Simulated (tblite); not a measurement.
# Geometry relaxation, with input and output: C$_{3}$H$_{7}$S$_{3}$Si (part 1 of 4)

The run: geometry relaxation of C$_{3}$H$_{7}$S$_{3}$Si, multiplicity 2. Method and program: GFN2-xTB geometry optimisation, gas phase (tblite 0.8.0).

It belongs to a series of runs on one base structure; here: H removed from sp3 C.

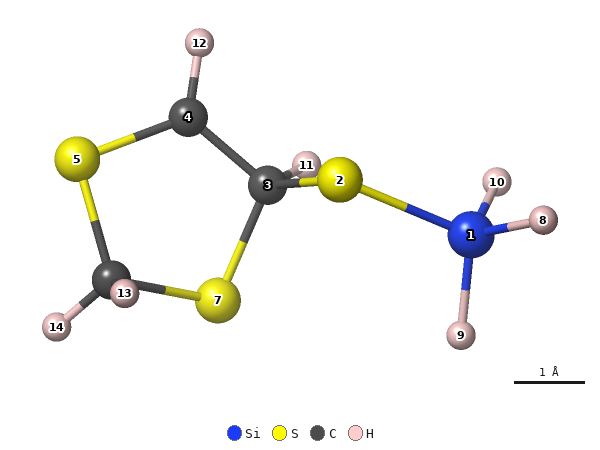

**Figure 1.** The structure as given in the input (ball-and-stick view, seen at a tilt; atoms are numbered from 1 in the order of the input). Bond lengths as drawn: C–C 1.50 Å, C–H 1.08 to 1.10 Å, C–S 1.73 to 1.82 Å, H–Si 1.48 to 1.49 Å and S–Si 2.15 Å.

### The input
```
{"job": {"kind": "relax", "xc": "GFN2-xTB", "basis": "xTB"}, "charge": 0, "multiplicity": 2}
Si     2.274400     1.032300     1.314300
S      0.280400     0.232900     1.402500
C     -0.334500     0.483200    -0.261700
C     -1.837500     0.474700    -0.233300
S     -2.687700    -0.900700    -0.851100
C     -1.219900    -1.919500    -1.138400
S      0.207200    -0.825900    -1.395100
H      2.839100     1.098200     2.688900
H      3.116100     0.178200     0.448700
H      2.169900     2.401700     0.751300
H     -0.016700     1.451600    -0.660400
H     -2.394000     1.305300     0.176400
H     -1.041800    -2.551800    -0.252600
H     -1.355600    -2.560400    -2.012000
```

The first line tells a small driver script what to run in tblite; the rest is the geometry in Å.

Machine: 1 CPU thread, shared host.

Launched with:
```bash
OMP_NUM_THREADS=1 python <driver script> task.json out
```

### What the program printed
```
step      E/eV     max force
  0    -582.65974    2.000
  1    -582.76119    1.031
  2    -582.82517    0.471
  3    -582.83714    0.295
  4    -582.85155    0.228
  5    -582.85710    0.187
  6    -582.86160    0.224
  7    -582.86636    0.222
  8    -582.87022    0.177
  9    -582.87267    0.111
 10    -582.87432    0.107
 11    -582.87616    0.135
 12    -582.87814    0.128
 13    -582.88002    0.114
 14    -582.88195    0.147
 15    -582.88428    0.152
 16    -582.88687    0.136
 17    -582.88909    0.117
 18    -582.89075    0.126
 19    -582.89231    0.173
 20    -582.89426    0.181
 21    -582.89649    0.132
 22    -582.89808    0.099
 23    -582.89881    0.064
 24    -582.89925    0.049
 25    -582.89969    0.055
 26    -582.90020    0.072
 27    -582.90068    0.087
 28    -582.90107    0.074
 29    -582.90145    0.061
 30    -582.90190    0.070
 31    -582.90240    0.070
 32    -582.90287    0.078
 33    -582.90326    0.060
 34    -582.90359    0.048
 35    -582.90389    0.042
 36    -582.90417    0.043
 37    -582.90439    0.040
 38    -582.90458    0.036
 39    -582.90479    0.043
 40    -582.90508    0.047
 41    -582.90547    0.057
 42    -582.90590    0.053
 43    -582.90624    0.041
 44    -582.90643    0.029
 45    -582.90656    0.029
 46    -582.90669    0.036
 47    -582.90684    0.040
 48    -582.90698    0.032
 49    -582.90708    0.025
 50    -582.90716    0.024
 51    -582.90727    0.035
 52    -582.90741    0.046
 53    -582.90755    0.037
 54    -582.90766    0.026
 55    -582.90774    0.025
 56    -582.90784    0.035
 57    -582.90799    0.048
 58    -582.90816    0.045
 59    -582.90828    0.025
 60    -582.90834    0.018
 61    -582.90839    0.023
 62    -582.90844    0.028
 63    -582.90850    0.020
 64    -582.90854    0.013
 65    -582.90857    0.015
 66    -582.90861    0.020
 67    -582.90868    0.031
 68    -582.90881    0.040
 69    -582.90899    0.037
 70    -582.90917    0.039
 71    -582.90933    0.037
 72    -582.90948    0.031
 73    -582.90966    0.037
 74    -582.90986    0.037
 75    -582.91004    0.042
 76    -582.91023    0.045
 77    -582.91046    0.042
 78    -582.91072    0.050
 79    -582.91096    0.053
 80    -582.91117    0.040
 81    -582.91132    0.023
 82    -582.91142    0.028
 83    -582.91153    0.038
 84    -582.91167    0.043
 85    -582.91185    0.036
 86    -582.91197    0.023
 87    -582.91202    0.012
 88    -582.91204    0.007
```

### Trajectory as extended XYZ (Å, eV, eV/Å), 57 of the 89 frames kept, from step=0 to step=88
```
14
Properties=species:S:1:pos:R:3:forces:R:3 step=0 energy=-582.65974
Si    2.2744    1.0323    1.3143    0.6890   0.3260   0.0920
S     0.2804    0.2329    1.4025    0.5290  -0.0360   1.2410
C    -0.3345    0.4832   -0.2617   -1.8130   0.1780  -0.8260
C    -1.8375    0.4747   -0.2333    0.4390  -0.2920  -0.2850
S    -2.6877   -0.9007   -0.8511    0.1910   0.6120   0.3030
C    -1.2199   -1.9195   -1.1384    0.2690  -0.3000   0.3860
S     0.2072   -0.8259   -1.3951    0.1200  -0.1140  -0.4710
H     2.8391    1.0982    2.6889   -0.4520  -0.1330  -0.5350
H     3.1161    0.1782    0.4487   -0.3220   0.1880   0.1860
H     2.1699    2.4017    0.7513   -0.0700  -0.4210   0.1040
H    -0.0167    1.4516   -0.6604    0.3310  -0.1370   0.1140
H    -2.3940    1.3053    0.1764    0.1450  -0.3530  -0.1510
H    -1.0418   -2.5518   -0.2526   -0.0680   0.2530  -0.2120
H    -1.3556   -2.5604   -2.0120    0.0110   0.2300   0.0540
14
Properties=species:S:1:pos:R:3:forces:R:3 step=2 energy=-582.82517
Si    2.2981    1.0439    1.3165   -0.0370   0.0010  -0.0810
S     0.3039    0.2336    1.4486    0.3380   0.0970   0.3130
C    -0.3927    0.4877   -0.2929    0.1970  -0.0640  -0.2630
C    -1.8304    0.4700   -0.2440   -0.1650   0.0390  -0.2310
S    -2.6804   -0.8820   -0.8399   -0.0550  -0.1780   0.0440
C    -1.2106   -1.9252   -1.1301    0.0410   0.1740  -0.0300
S     0.2087   -0.8282   -1.4116   -0.1370   0.1370  -0.0400
H     2.8210    1.0926    2.6697   -0.1330  -0.0670   0.0330
H     3.1034    0.1852    0.4554   -0.0800   0.0020  -0.0180
H     2.1667    2.3857    0.7548   -0.0530  -0.0360  -0.0390
H    -0.0031    1.4445   -0.6539    0.1470  -0.1500   0.1690
H    -2.3865    1.2877    0.1687   -0.0560  -0.0550  -0.0070
H    -1.0432   -2.5453   -0.2546    0.0350   0.0010   0.1470
H    -1.3556   -2.5503   -2.0089   -0.0430   0.0980   0.0030
14
Properties=species:S:1:pos:R:3:forces:R:3 step=3 energy=-582.83714
Si    2.3006    1.0455    1.3154   -0.0830  -0.0250  -0.0610
S     0.3130    0.2354    1.4601    0.2280   0.0790   0.1690
C    -0.3969    0.4871   -0.3015    0.2010  -0.1260  -0.1190
C    -1.8324    0.4702   -0.2495   -0.0270   0.0590  -0.2320
S    -2.6804   -0.8827   -0.8376   -0.1020  -0.2380   0.0260
C    -1.2087   -1.9228   -1.1297    0.0060   0.1050   0.0070
S     0.2065   -0.8261   -1.4145   -0.1090   0.1510  -0.0210
H     2.8162    1.0907    2.6678   -0.0860  -0.0540   0.0950
H     3.1003    0.1862    0.4560   -0.0320  -0.0350  -0.0600
H     2.1654    2.3830    0.7546   -0.0480   0.0350  -0.0670
H     0.0012    1.4410   -0.6501    0.1490  -0.0750   0.1410
H    -2.3864    1.2843    0.1675   -0.0940   0.0050   0.0250
H    -1.0427   -2.5444   -0.2523    0.0380   0.0370   0.0910
H    -1.3564   -2.5473   -2.0084   -0.0390   0.0830   0.0050
14
Properties=species:S:1:pos:R:3:forces:R:3 step=5 energy=-582.85710
Si    2.3028    1.0478    1.3116    0.0130   0.0080   0.0180
S     0.3384    0.2415    1.4898   -0.1290  -0.0470  -0.0640
C    -0.4005    0.4796   -0.3214    0.0180  -0.0050   0.1390
C    -1.8336    0.4739   -0.2730    0.0480   0.0640  -0.1690
S    -2.6856   -0.8951   -0.8305   -0.0330  -0.0690   0.1010
C    -1.2055   -1.9166   -1.1266   -0.0530  -0.0440   0.0270
S     0.1984   -0.8149   -1.4226    0.0030   0.0250  -0.0560
H     2.8027    1.0841    2.6691   -0.0190  -0.0250   0.0980
H     3.0933    0.1854    0.4528    0.0280  -0.0620  -0.1000
H     2.1603    2.3808    0.7499   -0.0240   0.0960  -0.0860
H     0.0186    1.4317   -0.6355    0.1160   0.0010   0.0980
H    -2.3909    1.2774    0.1663   -0.0230  -0.0410  -0.0060
H    -1.0396   -2.5388   -0.2454    0.0630   0.0800  -0.0120
H    -1.3595   -2.5369   -2.0066   -0.0080   0.0190   0.0120
14
Properties=species:S:1:pos:R:3:forces:R:3 step=6 energy=-582.86160
Si    2.3034    1.0485    1.3108    0.0520   0.0260   0.0160
S     0.3425    0.2421    1.4966   -0.1860  -0.0750  -0.1000
C    -0.3999    0.4772   -0.3235   -0.0320   0.0520   0.1530
C    -1.8331    0.4768   -0.2846    0.0110   0.0490  -0.1200
S    -2.6882   -0.9010   -0.8258    0.0190   0.0320   0.1300
C    -1.2061   -1.9157   -1.1251   -0.0270  -0.0230   0.0040
S     0.1959   -0.8108   -1.4263    0.0120  -0.0350  -0.0570
H     2.7983    1.0815    2.6725   -0.0170  -0.0180   0.0510
H     3.0921    0.1834    0.4491    0.0080  -0.0290  -0.0680
H     2.1581    2.3829    0.7461   -0.0110   0.0480  -0.0610
H     0.0268    1.4289   -0.6285    0.0900   0.0000   0.0880
H    -2.3929    1.2744    0.1659    0.0130  -0.0660  -0.0300
H    -1.0370   -2.5350   -0.2435    0.0740   0.0560  -0.0070
H    -1.3607   -2.5333   -2.0058   -0.0040  -0.0180   0.0020
14
Properties=species:S:1:pos:R:3:forces:R:3 step=8 energy=-582.87022
Si    2.3058    1.0505    1.3101    0.0000   0.0060  -0.0130
S     0.3367    0.2384    1.4981   -0.0860  -0.0540  -0.1080
C    -0.3971    0.4763   -0.3159   -0.0240   0.0470   0.0490
C    -1.8323    0.4849   -0.3098   -0.0180   0.0310  -0.0020
S    -2.6912   -0.9090   -0.8103    0.0680   0.1140   0.1170
C    -1.2084   -1.9146   -1.1232    0.0540   0.0320  -0.0280
S     0.1921   -0.8062   -1.4345   -0.0100  -0.0480  -0.0060
H     2.7907    1.0765    2.6813   -0.0410  -0.0090  -0.0710
H     3.0907    0.1788    0.4391   -0.0620   0.0620   0.0300
H     2.1542    2.3891    0.7363    0.0100  -0.0890   0.0130
H     0.0449    1.4246   -0.6118    0.0290  -0.0040   0.0510
H    -2.3960    1.2667    0.1636    0.0220  -0.0270  -0.0410
H    -1.0276   -2.5262   -0.2405    0.0750  -0.0030   0.0040
H    -1.3630   -2.5298   -2.0046   -0.0140  -0.0570   0.0040
14
Properties=species:S:1:pos:R:3:forces:R:3 step=9 energy=-582.87267
Si    2.3058    1.0509    1.3099   -0.0580  -0.0200  -0.0200
S     0.3302    0.2354    1.4927    0.0010  -0.0310  -0.0670
C    -0.3958    0.4774   -0.3101    0.0130   0.0110  -0.0190
C    -1.8321    0.4880   -0.3157    0.0070   0.0380   0.0210
S    -2.6904   -0.9083   -0.8035    0.0490   0.0570   0.0800
C    -1.2083   -1.9142   -1.1235    0.0590   0.0270  -0.0160
S     0.1914   -0.8067   -1.4363   -0.0100  -0.0050   0.0090
H     2.7888    1.0753    2.6827   -0.0520  -0.0100  -0.0890
H     3.0896    0.1786    0.4367   -0.0720   0.0710   0.0450
H     2.1536    2.3895    0.7339    0.0080  -0.1060   0.0260
H     0.0496    1.4242   -0.6067    0.0140  -0.0020   0.0310
H    -2.3963    1.2646    0.1622   -0.0030   0.0240  -0.0210
H    -1.0231   -2.5239   -0.2402    0.0630  -0.0110  -0.0020
H    -1.3638   -2.5310   -2.0043   -0.0190  -0.0400   0.0210
14
Properties=species:S:1:pos:R:3:forces:R:3 step=11 energy=-582.87616
Si    2.3016    1.0497    1.3087   -0.1220  -0.0570  -0.0070
S     0.3230    0.2296    1.4832    0.0610  -0.0300   0.0240
C    -0.3934    0.4791   -0.3046    0.0530  -0.0170  -0.0790
C    -1.8305    0.4947   -0.3225    0.0330   0.0380   0.0360
S    -2.6868   -0.9054   -0.7900    0.0140  -0.0620   0.0170
C    -1.2051   -1.9128   -1.1240    0.0130  -0.0090   0.0270
S     0.1904   -0.8067   -1.4387    0.0270   0.0560  -0.0120
H     2.7828    1.0730    2.6793   -0.0450  -0.0120  -0.0410
H     3.0840    0.1823    0.4358   -0.0330   0.0190   0.0040
H     2.1531    2.3842    0.7318   -0.0120  -0.0370   0.0040
H     0.0572    1.4237   -0.5983    0.0070   0.0200  -0.0150
H    -2.3973    1.2641    0.1595   -0.0220   0.0960   0.0090
H    -1.0135   -2.5212   -0.2403    0.0430  -0.0100  -0.0140
H    -1.3660   -2.5343   -2.0021   -0.0170   0.0060   0.0460
14
Properties=species:S:1:pos:R:3:forces:R:3 step=13 energy=-582.88002
Si    2.2890    1.0448    1.3064   -0.0650  -0.0420   0.0070
S     0.3210    0.2202    1.4782   -0.0290  -0.0800   0.0760
C    -0.3893    0.4802   -0.3068    0.0040   0.0180  -0.0510
C    -1.8270    0.5052   -0.3303    0.0130  -0.0120   0.0450
S    -2.6811   -0.9064   -0.7710    0.0150  -0.0620  -0.0020
C    -1.1996   -1.9108   -1.1221   -0.0150  -0.0160   0.0520
S     0.1905   -0.8021   -1.4442    0.0430   0.0470  -0.0510
H     2.7703    1.0684    2.6721   -0.0170  -0.0120   0.0490
H     3.0739    0.1879    0.4347    0.0280  -0.0610  -0.0620
H     2.1507    2.3745    0.7292   -0.0430   0.0630  -0.0300
H     0.0688    1.4236   -0.5881    0.0030   0.0490  -0.0670
H    -2.3995    1.2692    0.1560    0.0290   0.0900  -0.0070
H    -0.9982   -2.5184   -0.2404    0.0380  -0.0160   0.0000
H    -1.3702   -2.5365   -1.9958   -0.0040   0.0350   0.0410
14
Properties=species:S:1:pos:R:3:forces:R:3 step=14 energy=-582.88195
Si    2.2806    1.0410    1.3052    0.0080  -0.0130   0.0010
S     0.3198    0.2134    1.4778   -0.0860  -0.0980   0.0670
C    -0.3869    0.4812   -0.3099   -0.0350   0.0440  -0.0210
C    -1.8251    0.5102   -0.3325   -0.0030  -0.0410   0.0430
S    -2.6776   -0.9083   -0.7616    0.0200  -0.0150   0.0080
C    -1.1969   -1.9100   -1.1199    0.0050   0.0010   0.0450
S     0.1917   -0.7984   -1.4482    0.0180   0.0210  -0.0540
H     2.7634    1.0658    2.6693   -0.0090  -0.0120   0.0710
H     3.0693    0.1895    0.4329    0.0350  -0.0760  -0.0700
H     2.1484    2.3708    0.7274   -0.0570   0.0710  -0.0300
H     0.0745    1.4248   -0.5849   -0.0040   0.0450  -0.0750
H    -2.3998    1.2744    0.1540    0.0670   0.0540  -0.0290
H    -0.9894   -2.5177   -0.2403    0.0410  -0.0190   0.0170
H    -1.3725   -2.5368   -1.9915    0.0020   0.0380   0.0260
14
Properties=species:S:1:pos:R:3:forces:R:3 step=16 energy=-582.88687
Si    2.2605    1.0309    1.3022    0.1300   0.0340  -0.0150
S     0.3102    0.1898    1.4788   -0.0830  -0.0570  -0.0140
C    -0.3826    0.4869   -0.3179   -0.0610   0.0550   0.0290
C    -1.8206    0.5199   -0.3339   -0.0260  -0.0620   0.0140
S    -2.6674   -0.9131   -0.7375    0.0060   0.0730   0.0380
C    -1.1889   -1.9076   -1.1121    0.0660   0.0350   0.0120
S     0.1950   -0.7883   -1.4606   -0.0690  -0.0180  -0.0130
H     2.7459    1.0587    2.6664   -0.0100  -0.0140   0.0510
H     3.0595    0.1890    0.4244   -0.0060  -0.0540  -0.0290
H     2.1386    2.3649    0.7216   -0.0830   0.0020   0.0070
H     0.0871    1.4308   -0.5824   -0.0400   0.0000  -0.0500
H    -2.3955    1.2912    0.1468    0.1150  -0.0250  -0.0690
H    -0.9646   -2.5175   -0.2389    0.0430  -0.0040   0.0470
H    -1.3780   -2.5356   -1.9792    0.0180   0.0350  -0.0080
14
Properties=species:S:1:pos:R:3:forces:R:3 step=17 energy=-582.88909
Si    2.2538    1.0266    1.3005    0.1140   0.0230  -0.0090
S     0.3033    0.1771    1.4790   -0.0040   0.0000  -0.0640
C    -0.3818    0.4909   -0.3209   -0.0280   0.0210   0.0340
C    -1.8187    0.5229   -0.3339   -0.0180  -0.0410  -0.0060
S    -2.6627   -0.9142   -0.7255   -0.0090   0.0600   0.0400
C    -1.1838   -1.9060   -1.1077    0.0620   0.0310   0.0040
S     0.1952   -0.7837   -1.4669   -0.0860  -0.0090   0.0110
H     2.7376    1.0550    2.6668   -0.0130  -0.0140   0.0210
H     3.0552    0.1868    0.4193   -0.0300  -0.0320   0.0010
H     2.1318    2.3629    0.7189   -0.0880  -0.0420   0.0290
H     0.0920    1.4340   -0.5830   -0.0580  -0.0190  -0.0270
H    -2.3906    1.2991    0.1418    0.0940  -0.0270  -0.0640
H    -0.9518   -2.5175   -0.2373    0.0380   0.0140   0.0430
H    -1.3800   -2.5339   -1.9733    0.0260   0.0340  -0.0120
14
Properties=species:S:1:pos:R:3:forces:R:3 step=19 energy=-582.89231
Si    2.2504    1.0218    1.2983    0.0070  -0.0240   0.0130
S     0.2957    0.1614    1.4752    0.1210   0.0760  -0.0970
C    -0.3816    0.4960   -0.3225    0.0460  -0.0530   0.0200
C    -1.8165    0.5254   -0.3357    0.0160   0.0090  -0.0240
S    -2.6576   -0.9142   -0.7074   -0.0230  -0.0370   0.0220
C    -1.1751   -1.9028   -1.1013   -0.0190  -0.0020   0.0180
S     0.1912   -0.7773   -1.4750   -0.0230   0.0280   0.0060
H     2.7258    1.0492    2.6689   -0.0070  -0.0130  -0.0110
H     3.0479    0.1818    0.4121   -0.0320  -0.0140   0.0220
H     2.1174    2.3583    0.7165   -0.0790  -0.0630   0.0420
H     0.0955    1.4372   -0.5845   -0.0650  -0.0100  -0.0050
H    -2.3800    1.3083    0.1321    0.0050   0.0330  -0.0230
H    -0.9329   -2.5158   -0.2330    0.0180   0.0420   0.0150
H    -1.3811   -2.5294   -1.9661    0.0350   0.0270   0.0030
```

Run time: the GFN2-xTB geometry optimisation behind this (14 atoms in its input) took 0.77 s (wall time) on one thread of Arm Neoverse V1, with a peak memory of 0.18 GiB. The machine was shared, so the time is rough.
